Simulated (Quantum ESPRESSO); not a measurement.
## TmGa3Hg3As2N4: relaxation of cell and atoms

TmGa3Hg3As2N4 (Cm, 13 atoms in the cell), computed with Kohn-Sham DFT of a periodic cell, PBE, SSSP 1.3 efficiency PBE (Quantum ESPRESSO 7.5).

The structure was built on a prototype by a generator; it need not be a known phase. The run did not end well.

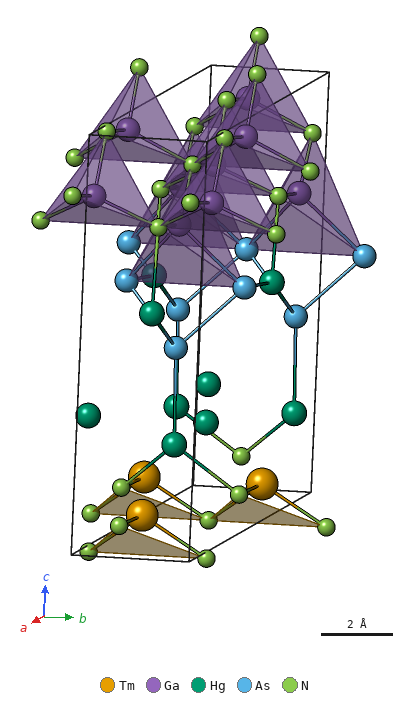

The structure as given in the input (polyhedral view of the cell 2 times as large as that of the calculation, set on its symmetry axes, seen slightly off an axis; polyhedra are completed across the faces of the cell). An atom can appear more than once, as a periodic image.

## Input
```
&CONTROL
  calculation = 'vc-relax'
  prefix = 'pwscf'
  outdir = './tmp'
  pseudo_dir = './pseudo'
  tprnfor = .true.
  tstress = .true.
  disk_io = 'low'
  nstep = 40
  forc_conv_thr = 0.0004
  etot_conv_thr = 1d-05
/
&SYSTEM
  ibrav = 0
  nat = 13
  ntyp = 5
  ecutwfc = 70
  ecutrho = 560
  nbnd = 99
  occupations = 'smearing'
  smearing = 'fd'
  degauss = 0.00367493
  nspin = 2
  starting_magnetization(1) = 0.087
  starting_magnetization(2) = 0
  starting_magnetization(3) = 0
  starting_magnetization(4) = 0
  starting_magnetization(5) = 0
/
&ELECTRONS
  conv_thr = 2.6d-09
  electron_maxstep = 120
  mixing_beta = 0.3
/
&IONS
  ion_dynamics = 'bfgs'
/
&CELL
  cell_dynamics = 'bfgs'
  press = 0
  press_conv_thr = 0.3
/
ATOMIC_SPECIES
Tm   168.9342 Tm.paw.z_23.atompaw.wentzcovitch.v1.2.upf
Ga    69.7230 Ga.pbe-dn-kjpaw_psl.1.0.0.UPF
Hg   200.5920 Hg_ONCV_PBE-1.0.oncvpsp.upf
As    74.9216 As.pbe-n-rrkjus_psl.0.2.UPF
N     14.0070 N.pbe-n-radius_5.UPF
CELL_PARAMETERS angstrom
   5.6305900000   -1.7464200000    0.0154500000
   5.6305900000    1.7464200000    0.0154500000
  -1.7019800000    0.0000000000   11.7630700000
ATOMIC_POSITIONS crystal
Tm     0.5860500000    0.5860500000    0.9116500000
Ga     0.3237100000    0.3237100000    0.0413800000
Ga     0.0629100000    0.0629100000    0.1559800000
Ga     0.7917500000    0.7917500000    0.2534700000
Hg     0.0926300000    0.0926300000    0.6836300000
Hg     0.8299300000    0.8299300000    0.7838900000
Hg     0.5951200000    0.5951200000    0.4330900000
As     0.8082400000    0.8082400000    0.5499300000
As     0.3666800000    0.3666800000    0.4077000000
N      0.3962600000    0.3962600000    0.9053200000
N      0.1457800000    0.1457800000    0.0162900000
N      0.8821000000    0.8821000000    0.1259200000
N      0.6188400000    0.6188400000    0.2317500000
K_POINTS automatic
6 6 2 0 0 0
```

Launch command:
```bash
OMP_NUM_THREADS=1 mpirun -n 4 pw.x -nk 2 -in pw.in > pw.out
```

## What the program printed
```
This program is part of the open-source Quantum ESPRESSO suite
     for quantum simulation of materials; please cite
         "P. Giannozzi et al., J. Phys.:Condens. Matter 21 395502 (2009);
         "P. Giannozzi et al., J. Phys.:Condens. Matter 29 465901 (2017);
         "P. Giannozzi et al., J. Chem. Phys. 152 154105 (2020);
          URL
     in publications or presentations arising from this work. More details at

     file Tm.paw.z_23.atompaw.wentzcovitch.v1.2.upf: wavefunction(s)  6S 0P 5D 0D 4F 0F renormalized
     file Ga.pbe-dn-kjpaw_psl.1.0.0.UPF: wavefunction(s)  4S renormalized
     Message from routine setup:
     using ibrav=0 with symmetry is DISCOURAGED, use correct ibrav instead

     K-points division:     npool     =       2
     Subspace diagonalization in iterative solution of the eigenvalue problem:
     a serial algorithm will be used

     --------------------
     sticks:   dense  smooth     PW     G-vecs:    dense   smooth      PW
     Min        1556     782    237               174674    61848   10195
     Max        1557     783    238               174683    61855   10196
     Sum        3113    1565    475               349357   123703   20391

     Using Slab Decomposition

     bravais-lattice index     =            0
     lattice parameter (alat)  =      11.1404  a.u.
     unit-cell volume          =    1561.7887 (a.u.)^3
     number of atoms/cell      =           13
     number of atomic types    =            5
     number of electrons       =       152.00
     number of Kohn-Sham states=           99
     kinetic-energy cutoff     =      70.0000  Ry
     charge density cutoff     =     560.0000  Ry
     scf convergence threshold =      2.6E-09
     mixing beta               =       0.3000
     number of iterations used =            8  plain     mixing
     energy convergence thresh.=      1.0E-05
     force convergence thresh. =      4.0E-04
     press convergence thresh. =      3.0E-01
     Exchange-correlation= PBE
                           (   1   4   3   4   0   0   0)
     nstep                     =           40

     celldm(1)=  11.140375  celldm(2)=   0.000000  celldm(3)=   0.000000
     celldm(4)=   0.000000  celldm(5)=   0.000000  celldm(6)=   0.000000

     crystal axes: (cart. coord. in units of alat)
               a(1) = (   0.955109  -0.296243   0.002621 )
               a(2) = (   0.955109   0.296243   0.002621 )
               a(3) = (  -0.288704   0.000000   1.995353 )

     reciprocal axes: (cart. coord. in units 2 pi/alat)
               b(1) = (  0.523293 -1.687805  0.075714 )
               b(2) = (  0.523293  1.687805  0.075714 )
               b(3) = ( -0.001375  0.000000  0.500966 )

     PseudoPot. # 1 for Tm read from file:
     Tm.paw.z_23.atompaw.wentzcovitch.v1.2.upf
     Pseudo is Projector augmented-wave + core cor, Zval = 23.0
     Generated using ATOMPAW code
     Shape of augmentation charge: BESSEL
     Using radial grid of 1116 points,  8 beta functions with:
                l(1) =   0
                l(2) =   0
                l(3) =   1
                l(4) =   1
                l(5) =   2
                l(6) =   2
                l(7) =   3
                l(8) =   3
     Q(r) pseudized with 0 coefficients

     PseudoPot. # 2 for Ga read from file:
     Ga.pbe-dn-kjpaw_psl.1.0.0.UPF
     Pseudo is Projector augmented-wave + core cor, Zval = 13.0
     Generated using "atomic" code by A. Dal Corso  v.5.1
     Shape of augmentation charge: PSQ
     Using radial grid of 1205 points,  6 beta functions with:
                l(1) =   0
                l(2) =   0
                l(3) =   1
                l(4) =   1
                l(5) =   2
                l(6) =   2
     Q(r) pseudized with 0 coefficients

     PseudoPot. # 3 for Hg read from file:
     Hg_ONCV_PBE-1.0.oncvpsp.upf
     Pseudo is Norm-conserving, Zval = 20.0
     Generated using ONCVPSP code by D. R. Hamann
     Using radial grid of 1262 points,  8 beta functions with:
                l(1) =   0
                l(2) =   0
                l(3) =   1
                l(4) =   1
                l(5) =   2
                l(6) =   2
                l(7) =   3
                l(8) =   3

     PseudoPot. # 4 for As read from file:
     As.pbe-n-rrkjus_psl.0.2.UPF
     Pseudo is Ultrasoft + core correction, Zval =  5.0
     Generated using "atomic" code by A. Dal Corso  v.5.0.99 svn rev. 10869
     Using radial grid of 1209 points,  4 beta functions with:
                l(1) =   0
                l(2) =   0
                l(3) =   1
                l(4) =   1
     Q(r) pseudized with 0 coefficients

     PseudoPot. # 5 for N  read from file:
     N.pbe-n-radius_5.UPF
     Pseudo is Ultrasoft + core correction, Zval =  5.0
     Generated using "atomic" code by A. Dal Corso  v.5.1
     Using radial grid of 1085 points,  4 beta functions with:
                l(1) =   0
                l(2) =   0
                l(3) =   1
                l(4) =   1
     Q(r) pseudized with 0 coefficients

     atomic species   valence    mass     pseudopotential
     Tm               23.00   168.93420     Tm( 1.00)
     Ga               13.00    69.72300     Ga( 1.00)
     Hg               20.00   200.59200     Hg( 1.00)
     As                5.00    74.92160     As( 1.00)
     N                 5.00    14.00700     N ( 1.00)

     Starting magnetic structure
     atomic species   magnetization
     Tm              0.087
     Ga              0.000
     Hg              0.000
     As              0.000
     N               0.000

      2 Sym. Ops. (no inversion) found

   Cartesian axes

     site n.     atom                  positions (alat units)
         1        Tm     tau(   1) = (   0.8562859   0.0000000   1.8221354  )
         2        Ga     tau(   2) = (   0.6064101   0.0000000   0.0842644  )
         3        Ga     tau(   3) = (   0.0751397   0.0000000   0.3115649  )
         4        Ga     tau(   4) = (   1.4392373  -0.0000000   0.5099121  )
         5        Hg     tau(   5) = (  -0.0204235  -0.0000000   1.3645687  )
         6        Hg     tau(   6) = (   1.3590348   0.0000000   1.5684874  )
         7        Hg     tau(   7) = (   1.0117740   0.0000000   0.8672868  )
         8        As     tau(   8) = (   1.3851475   0.0000000   1.1015409  )
         9        As     tau(   9) = (   0.5827340   0.0000000   0.8154274  )
        10        N      tau(  10) = (   0.4955731  -0.0000000   1.8085100  )
        11        N      tau(  11) = (   0.2737686  -0.0000000   0.0332684  )
        12        N      tau(  12) = (   1.6486498   0.0000000   0.2558784  )
        13        N      tau(  13) = (   1.1152121   0.0000000   0.4656667  )

     number of k points=    26  Fermi-Dirac smearing, width (Ry)=  0.0037
                       cart. coord. in units 2pi/alat
        k(    1) = (   0.0000000   0.0000000   0.0000000), wk =   0.0138889
        k(    2) = (   0.0006873   0.0000000  -0.2504828), wk =   0.0138889
        k(    3) = (   0.0872154   0.2813008   0.0126191), wk =   0.0555556
        k(    4) = (   0.0879028   0.2813008  -0.2378637), wk =   0.0555556
        k(    5) = (   0.1744309   0.5626016   0.0252381), wk =   0.0555556
        k(    6) = (   0.1751182   0.5626016  -0.2252446), wk =   0.0555556
        k(    7) = (  -0.2616463  -0.8439024  -0.0378572), wk =   0.0277778
        k(    8) = (  -0.2609590  -0.8439024  -0.2883400), wk =   0.0277778
        k(    9) = (   0.1744309  -0.0000000   0.0252381), wk =   0.0277778
        k(   10) = (   0.1751182  -0.0000000  -0.2252446), wk =   0.0277778
        k(   11) = (   0.2616463   0.2813008   0.0378572), wk =   0.0555556
        k(   12) = (   0.2623336   0.2813008  -0.2126256), wk =   0.0555556
        k(   13) = (  -0.1744309  -1.1252033  -0.0252381), wk =   0.0555556
        k(   14) = (  -0.1737436  -1.1252033  -0.2757209), wk =   0.0555556
        k(   15) = (  -0.0872154  -0.8439024  -0.0126191), wk =   0.0555556
        k(   16) = (  -0.0865281  -0.8439024  -0.2631018), wk =   0.0555556
        k(   17) = (   0.0000000  -0.5626016   0.0000000), wk =   0.0277778
        k(   18) = (   0.0006873  -0.5626016  -0.2504828), wk =   0.0277778
        k(   19) = (   0.3488618  -0.0000000   0.0504763), wk =   0.0277778
        k(   20) = (   0.3495491  -0.0000000  -0.2000065), wk =   0.0277778
        k(   21) = (  -0.0872154  -1.4065041  -0.0126191), wk =   0.0555556
        k(   22) = (  -0.0865281  -1.4065041  -0.2631018), wk =   0.0555556
        k(   23) = (  -0.0000000  -1.1252033  -0.0000000), wk =   0.0277778
        k(   24) = (   0.0006873  -1.1252033  -0.2504828), wk =   0.0277778
        k(   25) = (  -0.5232927   0.0000000  -0.0757144), wk =   0.0138889
        k(   26) = (  -0.5226054   0.0000000  -0.3261972), wk =   0.0138889

     Dense  grid:   349357 G-vectors     FFT dimensions: (  90,  90, 180)

     Smooth grid:   123703 G-vectors     FFT dimensions: (  60,  60, 120)

     Generating pointlists ...
     new r_m :   0.1489 (alat units)  1.6588 (a.u.) for type    1
     new r_m :   0.1338 (alat units)  1.4900 (a.u.) for type    2
     new r_m :   0.1624 (alat units)  1.8094 (a.u.) for type    3
     new r_m :   0.1783 (alat units)  1.9860 (a.u.) for type    4
     new r_m :   0.1338 (alat units)  1.4900 (a.u.) for type    5

     Initial potential from superposition of free atoms

     starting charge     151.9861, renormalised to     152.0000
     Starting wfcs are  113 randomized atomic wfcs
     Checking if some PAW data can be deallocated...

     Self-consistent Calculation

     iteration #  1     ecut=    70.00 Ry     beta= 0.30
     Davidson diagonalization with overlap
     ethr =  1.00E-02,  avg # of iterations =  7.7

     total energy              =   -2823.89461282 Ry
     estimated scf accuracy    <       9.19762539 Ry

     total magnetization       =     0.04 Bohr mag/cell
     absolute magnetization    =     0.22 Bohr mag/cell

     iteration #  2     ecut=    70.00 Ry     beta= 0.30
     Davidson diagonalization with overlap
     ethr =  6.05E-03,  avg # of iterations =  5.7

     total energy              =   -2818.39183772 Ry
     estimated scf accuracy    <     251.82066363 Ry

     total magnetization       =     0.10 Bohr mag/cell
     absolute magnetization    =     0.19 Bohr mag/cell

     iteration #  3     ecut=    70.00 Ry     beta= 0.30
     Davidson diagonalization with overlap
     ethr =  6.05E-03,  avg # of iterations =  3.7

     total energy              =   -2827.20969075 Ry
     estimated scf accuracy    <       7.64109449 Ry

     total magnetization       =     0.08 Bohr mag/cell
     absolute magnetization    =     0.22 Bohr mag/cell

     iteration #  4     ecut=    70.00 Ry     beta= 0.30
     Davidson diagonalization with overlap
     ethr =  5.03E-03,  avg # of iterations =  2.0

     total energy              =   -2827.49609585 Ry
     estimated scf accuracy    <       3.51234946 Ry

     total magnetization       =     0.03 Bohr mag/cell
     absolute magnetization    =     0.19 Bohr mag/cell

     iteration #  5     ecut=    70.00 Ry     beta= 0.30
     Davidson diagonalization with overlap
     ethr =  2.31E-03,  avg # of iterations =  1.1

     total energy              =   -2827.59268903 Ry
     estimated scf accuracy    <       0.86259156 Ry

     total magnetization       =     2.27 Bohr mag/cell
     absolute magnetization    =     2.36 Bohr mag/cell

     iteration #  6     ecut=    70.00 Ry     beta= 0.30
     Davidson diagonalization with overlap
     ethr =  5.67E-04,  avg # of iterations =  2.6

     total energy              =   -2827.64758651 Ry
     estimated scf accuracy    <       0.69363299 Ry

     total magnetization       =     0.85 Bohr mag/cell
     absolute magnetization    =     0.92 Bohr mag/cell

     iteration #  7     ecut=    70.00 Ry     beta= 0.30
     Davidson diagonalization with overlap
     ethr =  4.56E-04,  avg # of iterations =  1.4

     total energy              =   -2827.68078317 Ry
     estimated scf accuracy    <       0.06612312 Ry

     total magnetization       =     1.63 Bohr mag/cell
     absolute magnetization    =     1.75 Bohr mag/cell

     iteration #  8     ecut=    70.00 Ry     beta= 0.30
     Davidson diagonalization with overlap
     c_bands:  1 eigenvalues not converged
     c_bands:  1 eigenvalues not converged
     c_bands:  1 eigenvalues not converged
     c_bands:  2 eigenvalues not converged
     ethr =  4.35E-05,  avg # of iterations = 13.4

     total energy              =   -2827.76283231 Ry
     estimated scf accuracy    <       0.08075229 Ry

     total magnetization       =     1.68 Bohr mag/cell
     absolute magnetization    =     1.79 Bohr mag/cell

     iteration #  9     ecut=    70.00 Ry     beta= 0.30
     Davidson diagonalization with overlap
     ethr =  4.35E-05,  avg # of iterations =  1.3

     total energy              =   -2827.76749438 Ry
     estimated scf accuracy    <       0.07453368 Ry

     total magnetization       =     1.68 Bohr mag/cell
     absolute magnetization    =     1.79 Bohr mag/cell

     iteration # 10     ecut=    70.00 Ry     beta= 0.30
     Davidson diagonalization with overlap
     ethr =  4.35E-05,  avg # of iterations =  1.0

     total energy              =   -2827.76962285 Ry
     estimated scf accuracy    <       0.04945445 Ry

     total magnetization       =     1.69 Bohr mag/cell
     absolute magnetization    =     1.81 Bohr mag/cell

[... 65 further cycles ...]
     iteration # 10     ecut=    70.00 Ry     beta= 0.30
     Davidson diagonalization with overlap
     ethr =  1.66E-05,  avg # of iterations =  6.3

     total energy              =   -2827.77617176 Ry
     estimated scf accuracy    <       0.01399185 Ry

     total magnetization       =     1.72 Bohr mag/cell
     absolute magnetization    =     1.88 Bohr mag/cell

     iteration # 11     ecut=    70.00 Ry     beta= 0.30
     Davidson diagonalization with overlap
     ethr =  9.21E-06,  avg # of iterations =  4.0

     total energy              =   -2827.77668016 Ry
     estimated scf accuracy    <       0.00023495 Ry

     total magnetization       =     1.59 Bohr mag/cell
     absolute magnetization    =     1.76 Bohr mag/cell

     iteration # 12     ecut=    70.00 Ry     beta= 0.30
     Davidson diagonalization with overlap
     c_bands:  1 eigenvalues not converged
     ethr =  1.55E-07,  avg # of iterations =  9.6

     total energy              =   -2827.77705058 Ry
     estimated scf accuracy    <       0.00014131 Ry

     total magnetization       =     1.61 Bohr mag/cell
     absolute magnetization    =     1.78 Bohr mag/cell

     iteration # 13     ecut=    70.00 Ry     beta= 0.30
     Davidson diagonalization with overlap
     ethr =  9.30E-08,  avg # of iterations =  1.5

     total energy              =   -2827.77705397 Ry
     estimated scf accuracy    <       0.00013447 Ry

     total magnetization       =     1.61 Bohr mag/cell
     absolute magnetization    =     1.78 Bohr mag/cell

     iteration # 14     ecut=    70.00 Ry     beta= 0.30
     Davidson diagonalization with overlap
     ethr =  8.85E-08,  avg # of iterations =  2.0

     total energy              =   -2827.77706925 Ry
     estimated scf accuracy    <       0.00022021 Ry

     total magnetization       =     1.59 Bohr mag/cell
     absolute magnetization    =     1.76 Bohr mag/cell

     iteration # 15     ecut=    70.00 Ry     beta= 0.30
     Davidson diagonalization with overlap
     ethr =  8.85E-08,  avg # of iterations =  1.0

     total energy              =   -2827.77707446 Ry
     estimated scf accuracy    <       0.00001914 Ry

     total magnetization       =     1.60 Bohr mag/cell
     absolute magnetization    =     1.77 Bohr mag/cell

     iteration # 16     ecut=    70.00 Ry     beta= 0.30
     Davidson diagonalization with overlap
     ethr =  1.26E-08,  avg # of iterations =  4.4

     total energy              =   -2827.77707994 Ry
     estimated scf accuracy    <       0.00000899 Ry

     total magnetization       =     1.60 Bohr mag/cell
     absolute magnetization    =     1.78 Bohr mag/cell

     iteration # 17     ecut=    70.00 Ry     beta= 0.30
     Davidson diagonalization with overlap
     ethr =  5.92E-09,  avg # of iterations =  4.0

     total energy              =   -2827.77708221 Ry
     estimated scf accuracy    <       0.00000538 Ry

     total magnetization       =     1.60 Bohr mag/cell
     absolute magnetization    =     1.78 Bohr mag/cell

     iteration # 18     ecut=    70.00 Ry     beta= 0.30
     Davidson diagonalization with overlap
     ethr =  3.54E-09,  avg # of iterations =  3.5

     total energy              =   -2827.77708223 Ry
     estimated scf accuracy    <       0.00000207 Ry

     total magnetization       =     1.60 Bohr mag/cell
     absolute magnetization    =     1.77 Bohr mag/cell

     iteration # 19     ecut=    70.00 Ry     beta= 0.30
     Davidson diagonalization with overlap
     ethr =  1.36E-09,  avg # of iterations =  5.2
```

## What the run reported

- outcome: stopped at the time limit
- space group (tolerance 0.01 Å): Cm (8)
- hardware: 4 threads of Arm Neoverse V2, 24 GiB of memory available, shared host
- wall time: 1.5 h
- peak memory: 0.24 GiB

## What went wrong

The run was cut off by its time limit, so the output is incomplete.
